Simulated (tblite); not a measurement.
## Geometry relaxation, with input and output: CH₁₂B₂Si₃ (part 1 of 2)

CH₁₂B₂Si₃, SMILES B[SiH](B)C[SiH2][SiH3], computed with GFN2-xTB geometry optimisation, gas phase (tblite 0.8.0).

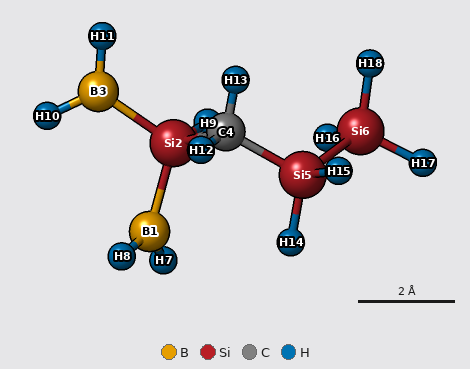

**Figure 1.** The structure as given in the input (ball-and-stick view, seen at a tilt; atoms are numbered from 1 in the order of the input). Bond lengths as drawn: B–H 1.18 to 1.19 Å, B–Si 1.93 Å, C–H 1.12 Å, C–Si 1.86 to 1.87 Å, H–Si 1.46 to 1.48 Å and Si–Si 2.24 Å.

### Input
```
{"job": {"kind": "relax", "xc": "GFN2-xTB", "basis": "xTB"}, "charge": 0, "multiplicity": 1}
B     -1.889000    -0.548100    -1.398400
Si    -1.175600     0.452100     0.094100
B     -2.619700     1.022400     1.246900
C     -0.008600    -0.621700     1.090800
Si     1.490400    -1.108100     0.094400
Si     2.754200     0.685900    -0.333000
H     -1.695800    -0.172700    -2.504600
H     -2.503400    -1.532100    -1.202300
H     -0.451000     1.629800    -0.388600
H     -3.745700     0.733900     0.979200
H     -2.403500     1.650400     2.216600
H     -0.546900    -1.551900     1.415100
H      0.319500    -0.074000     2.011300
H      1.072700    -1.723600    -1.181800
H      2.285700    -2.068800     0.851900
H      2.008400     1.636000    -1.156100
H      3.979500     0.270900    -1.034100
H      3.120200     1.325800     0.940300
```

The first line tells a small driver script what to run in tblite; the rest is the geometry in Å.

Run as:
```bash
OMP_NUM_THREADS=1 python <driver script> task.json out
```

### What the program printed
```
step      E/eV     max force
  0    -430.32657    1.644
  1    -430.41653    0.467
  2    -430.45162    0.442
  3    -430.47815    0.590
  4    -430.52117    0.463
  5    -430.54779    0.455
  6    -430.56647    0.297
  7    -430.57941    0.242
  8    -430.58964    0.274
  9    -430.59872    0.375
 10    -430.60510    0.302
 11    -430.60809    0.158
 12    -430.60986    0.115
 13    -430.61157    0.106
 14    -430.61341    0.119
 15    -430.61522    0.110
 16    -430.61665    0.077
 17    -430.61769    0.083
 18    -430.61857    0.069
 19    -430.61954    0.092
 20    -430.62078    0.102
 21    -430.62213    0.096
 22    -430.62326    0.081
 23    -430.62411    0.083
 24    -430.62491    0.097
 25    -430.62581    0.084
 26    -430.62685    0.106
 27    -430.62784    0.081
 28    -430.62864    0.100
 29    -430.62932    0.090
 30    -430.62991    0.067
 31    -430.63039    0.057
 32    -430.63076    0.048
 33    -430.63106    0.056
 34    -430.63138    0.050
 35    -430.63176    0.063
 36    -430.63209    0.054
 37    -430.63235    0.037
 38    -430.63259    0.052
 39    -430.63287    0.065
 40    -430.63316    0.057
 41    -430.63338    0.033
 42    -430.63350    0.023
 43    -430.63361    0.023
 44    -430.63378    0.035
 45    -430.63406    0.053
 46    -430.63439    0.050
 47    -430.63466    0.034
 48    -430.63487    0.029
 49    -430.63509    0.047
 50    -430.63540    0.065
 51    -430.63577    0.058
 52    -430.63607    0.036
 53    -430.63625    0.029
 54    -430.63642    0.038
 55    -430.63664    0.050
 56    -430.63691    0.047
 57    -430.63719    0.042
 58    -430.63745    0.036
 59    -430.63769    0.043
 60    -430.63797    0.051
 61    -430.63828    0.066
 62    -430.63856    0.053
 63    -430.63878    0.036
 64    -430.63899    0.044
 65    -430.63928    0.069
 66    -430.63963    0.118
 67    -430.64030    0.120
 68    -430.64148    0.082
 69    -430.64210    0.063
 70    -430.64253    0.053
 71    -430.64311    0.083
 72    -430.64387    0.102
 73    -430.64494    0.179
 74    -430.64623    0.148
 75    -430.64789    0.077
 76    -430.64855    0.070
 77    -430.64957    0.082
 78    -430.65033    0.084
 79    -430.65109    0.110
 80    -430.65206    0.062
 81    -430.65322    0.054
 82    -430.65385    0.059
 83    -430.65470    0.062
 84    -430.65516    0.056
 85    -430.65559    0.087
 86    -430.65626    0.061
 87    -430.65713    0.071
 88    -430.65782    0.061
 89    -430.65845    0.101
 90    -430.65900    0.041
 91    -430.65938    0.057
 92    -430.65971    0.058
 93    -430.66016    0.068
 94    -430.66137    0.058
 95    -430.66187    0.059
 96    -430.66248    0.063
 97    -430.66302    0.074
 98    -430.66359    0.103
 99    -430.66471    0.078
100    -430.66646    0.107
101    -430.66840    0.092
102    -430.66981    0.076
103    -430.67073    0.145
104    -430.67201    0.079
105    -430.67261    0.070
106    -430.67417    0.059
107    -430.67566    0.077
108    -430.67749    0.088
109    -430.67888    0.084
110    -430.67991    0.113
111    -430.68090    0.105
112    -430.68227    0.089
113    -430.68366    0.085
114    -430.68462    0.096
115    -430.68564    0.103
116    -430.68668    0.086
117    -430.68763    0.071
118    -430.68833    0.089
119    -430.68873    0.105
120    -430.68946    0.083
121    -430.69015    0.066
122    -430.69062    0.070
123    -430.69094    0.047
124    -430.69127    0.047
125    -430.69142    0.041
126    -430.69159    0.036
127    -430.69175    0.039
128    -430.69200    0.045
129    -430.69235    0.044
130    -430.69274    0.039
131    -430.69308    0.041
132    -430.69331    0.034
133    -430.69348    0.032
134    -430.69363    0.034
135    -430.69383    0.024
136    -430.69404    0.024
137    -430.69416    0.021
138    -430.69422    0.029
139    -430.69427    0.023
140    -430.69432    0.025
141    -430.69438    0.023
142    -430.69444    0.021
143    -430.69452    0.023
144    -430.69461    0.017
145    -430.69469    0.015
146    -430.69473    0.012
147    -430.69477    0.013
148    -430.69482    0.017
149    -430.69490    0.022
150    -430.69501    0.022
151    -430.69512    0.022
152    -430.69521    0.019
153    -430.69526    0.017
154    -430.69529    0.016
155    -430.69533    0.015
156    -430.69537    0.015
157    -430.69542    0.014
158    -430.69547    0.012
159    -430.69551    0.010
160    -430.69554    0.011
161    -430.69557    0.010
162    -430.69559    0.010
163    -430.69560    0.010
```

### Trajectory as extended XYZ (Å, eV, eV/Å), 12 of the 164 frames kept, from step=0 to step=163
```
18
Properties=species:S:1:pos:R:3:forces:R:3 step=0 energy=-430.32657
B    -1.8890   -0.5481   -1.3984    0.1880  -0.2510  -0.5070
Si   -1.1756    0.4521    0.0941   -0.8260   0.2740  -0.5780
B    -2.6197    1.0224    1.2469   -0.7340   0.2160   0.3900
C    -0.0086   -0.6217    1.0908    0.0570  -0.6840   1.4940
Si    1.4904   -1.1081    0.0944    0.1500  -0.7540  -0.3500
Si    2.7542    0.6859   -0.3330    0.5230   0.5940  -0.0830
H    -1.6958   -0.1727   -2.5046   -0.2830  -0.2510   0.2170
H    -2.5034   -1.5321   -1.2023    0.0290   0.1190  -0.2290
H    -0.4510    1.6298   -0.3886    0.3740   0.3640   0.0130
H    -3.7457    0.7339    0.9792    0.4370   0.1980   0.2650
H    -2.4035    1.6504    2.2166   -0.2090  -0.0920  -0.0750
H    -0.5469   -1.5519    1.4151    0.3820   0.8310  -0.0660
H     0.3195   -0.0740    2.0113   -0.3120  -0.5730  -0.5900
H     1.0727   -1.7236   -1.1818   -0.0670  -0.1460   0.1850
H     2.2857   -2.0688    0.8519    0.0020  -0.3520   0.0900
H     2.0084    1.6360   -1.1561    0.2170   0.1490  -0.0360
H     3.9795    0.2709   -1.0341   -0.0390   0.2370   0.0580
H     3.1202    1.3258    0.9403    0.1130   0.1180  -0.1980
18
Properties=species:S:1:pos:R:3:forces:R:3 step=15 energy=-430.61522
B    -1.8831   -0.5742   -1.4637    0.0100  -0.0240  -0.0120
Si   -1.2576    0.4694    0.0688    0.0990  -0.0300   0.0130
B    -2.6765    1.0572    1.2975   -0.0700   0.0360   0.0210
C    -0.0247   -0.6322    1.0863    0.0260  -0.0420   0.0150
Si    1.5204   -1.1539    0.1016   -0.0850  -0.0460   0.0060
Si    2.8031    0.7083   -0.3401    0.0400   0.0090  -0.0060
H    -1.7578   -0.2386   -2.5779   -0.0040   0.0210   0.0100
H    -2.4742   -1.5707   -1.2884    0.0130  -0.0340  -0.0240
H    -0.3997    1.6321   -0.3075   -0.0340   0.0170   0.0060
H    -3.7950    0.7853    1.0860   -0.0420  -0.0020   0.0420
H    -2.4648    1.6737    2.2673    0.0300   0.0030   0.0150
H    -0.5630   -1.5187    1.4321    0.0510   0.0500  -0.0180
H     0.2923   -0.0997    1.9869   -0.0770  -0.0250  -0.0750
H     1.0405   -1.8403   -1.1150    0.0140   0.0260   0.0090
H     2.2464   -2.2055    0.8452   -0.0270   0.0610   0.0120
H     2.1336    1.7063   -1.1755   -0.0060   0.0030  -0.0330
H     4.0498    0.3898   -1.0418    0.0380  -0.0210   0.0010
H     3.2016    1.4181    0.8802    0.0220  -0.0020   0.0170
18
Properties=species:S:1:pos:R:3:forces:R:3 step=30 energy=-430.62991
B    -1.8854   -0.5928   -1.4833    0.0200   0.0170   0.0150
Si   -1.3149    0.4522    0.0717    0.0420   0.0500   0.0110
B    -2.7085    1.0562    1.3335    0.0070   0.0000   0.0000
C    -0.0493   -0.6277    1.0657   -0.0160  -0.0080   0.0200
Si    1.5077   -1.1266    0.0979    0.0340   0.0290  -0.0090
Si    2.8450    0.6964   -0.3534    0.0220   0.0290  -0.0010
H    -1.7717   -0.2051   -2.5814   -0.0160   0.0070  -0.0120
H    -2.3959   -1.6397   -1.3547    0.0100  -0.0060  -0.0010
H    -0.4802    1.6445   -0.2872   -0.0460  -0.0470  -0.0140
H    -3.8437    0.8086    1.1863    0.0100  -0.0150   0.0030
H    -2.4324    1.6864    2.2794   -0.0010  -0.0060   0.0070
H    -0.5573   -1.5309    1.4065   -0.0340  -0.0050   0.0000
H     0.2496   -0.0967    1.9700   -0.0230   0.0240  -0.0050
H     1.0587   -1.8191   -1.1229   -0.0050  -0.0210  -0.0110
H     2.2175   -2.1468    0.8914    0.0110  -0.0310  -0.0030
H     2.1975    1.6859   -1.2192    0.0190   0.0000   0.0020
H     4.1058    0.3516   -1.0226   -0.0250  -0.0290   0.0020
H     3.2487    1.4099    0.8640   -0.0090   0.0120  -0.0040
18
Properties=species:S:1:pos:R:3:forces:R:3 step=44 energy=-430.63378
B    -1.8820   -0.5904   -1.4903   -0.0010   0.0030   0.0030
Si   -1.3261    0.4601    0.0669   -0.0210  -0.0280  -0.0040
B    -2.7078    1.0502    1.3492    0.0110  -0.0060  -0.0090
C    -0.0632   -0.6208    1.0648   -0.0010   0.0150  -0.0120
Si    1.5037   -1.1142    0.1075    0.0180   0.0040  -0.0060
Si    2.8540    0.6993   -0.3505   -0.0240  -0.0250   0.0010
H    -1.8014   -0.1793   -2.5838   -0.0200  -0.0100   0.0060
H    -2.3418   -1.6628   -1.3721    0.0170   0.0230  -0.0020
H    -0.5125    1.6526   -0.3166    0.0230   0.0070   0.0060
H    -3.8411    0.7850    1.2227    0.0000  -0.0170   0.0000
H    -2.4246    1.6796    2.2938    0.0040  -0.0040  -0.0020
H    -0.5750   -1.5251    1.3974   -0.0160   0.0010  -0.0030
H     0.2200   -0.0882    1.9726    0.0130   0.0110   0.0140
H     1.0671   -1.8129   -1.1160   -0.0150   0.0050  -0.0020
H     2.2165   -2.1442    0.8901   -0.0130   0.0120   0.0070
H     2.2437    1.6902   -1.2389   -0.0120   0.0050  -0.0140
H     4.1010    0.2964   -1.0083    0.0280  -0.0050  -0.0020
H     3.2609    1.4309    0.8530    0.0100   0.0100   0.0200
18
Properties=species:S:1:pos:R:3:forces:R:3 step=59 energy=-430.63769
B    -1.8836   -0.5696   -1.5091   -0.0020   0.0070   0.0060
Si   -1.3208    0.4855    0.0409    0.0040   0.0000   0.0180
B    -2.6958    1.0191    1.3517   -0.0130   0.0060  -0.0110
C    -0.0802   -0.5951    1.0667    0.0180   0.0090  -0.0140
Si    1.4883   -1.0990    0.1180   -0.0060  -0.0130   0.0010
Si    2.8703    0.6870   -0.3490    0.0170   0.0190  -0.0080
H    -1.9117   -0.1432   -2.5998   -0.0050   0.0000   0.0250
H    -2.2527   -1.6743   -1.3749    0.0020   0.0110  -0.0170
H    -0.4884    1.6709   -0.3272   -0.0160  -0.0100   0.0010
H    -3.8135    0.6797    1.2632    0.0130  -0.0090   0.0140
H    -2.4156    1.6572    2.2919   -0.0100   0.0010  -0.0190
H    -0.6031   -1.4956    1.3962    0.0170   0.0390   0.0010
H     0.2005   -0.0582    1.9739   -0.0150  -0.0170  -0.0100
H     1.0364   -1.7888   -1.1058    0.0130  -0.0060   0.0050
H     2.1824   -2.1308    0.9123    0.0040  -0.0160   0.0000
H     2.2862    1.6617   -1.2753    0.0040  -0.0140   0.0060
H     4.1265    0.2517   -0.9751   -0.0190   0.0120   0.0230
H     3.2661    1.4481    0.8431   -0.0070  -0.0210  -0.0200
18
Properties=species:S:1:pos:R:3:forces:R:3 step=74 energy=-430.64623
B    -1.9104   -0.5112   -1.5291    0.0270  -0.0210   0.0000
Si   -1.3088    0.5236    0.0165   -0.0460   0.0370   0.0350
B    -2.6971    0.9613    1.3518   -0.0180  -0.0120   0.0270
C    -0.0646   -0.5375    1.0570    0.0090  -0.0130  -0.0220
Si    1.4923   -1.1183    0.1301    0.0470   0.0160  -0.0170
Si    2.9051    0.6503   -0.3478   -0.1040  -0.0980   0.0390
H    -2.1415   -0.0112   -2.5626   -0.0130  -0.0260   0.0010
H    -2.1139   -1.6645   -1.4443   -0.0050   0.0710  -0.0220
H    -0.5097    1.7308   -0.3540   -0.0070  -0.0450   0.0160
H    -3.7327    0.4087    1.3814    0.0720   0.0150  -0.0050
H    -2.4945    1.7287    2.2131   -0.0110  -0.0010  -0.0480
H    -0.6106   -1.4096    1.4189    0.0170  -0.0300   0.0170
H     0.2320    0.0187    1.9469   -0.0060   0.0090  -0.0130
H     1.0482   -1.8176   -1.0912   -0.0070   0.0130   0.0140
H     2.1354   -2.1719    0.9448   -0.0050   0.0530  -0.0160
H     2.3421    1.5665   -1.3437    0.0240   0.0120   0.0090
H     4.1956    0.2092   -0.8852    0.0190  -0.0070  -0.0090
H     3.2241    1.4503    0.8391    0.0060   0.0270  -0.0080
```

Cost: the GFN2-xTB geometry optimisation behind this (18 atoms in its input) took 2.4 s (wall time) on one thread of Arm Neoverse N1, with a peak memory of 0.18 GiB. The host was shared with other jobs.
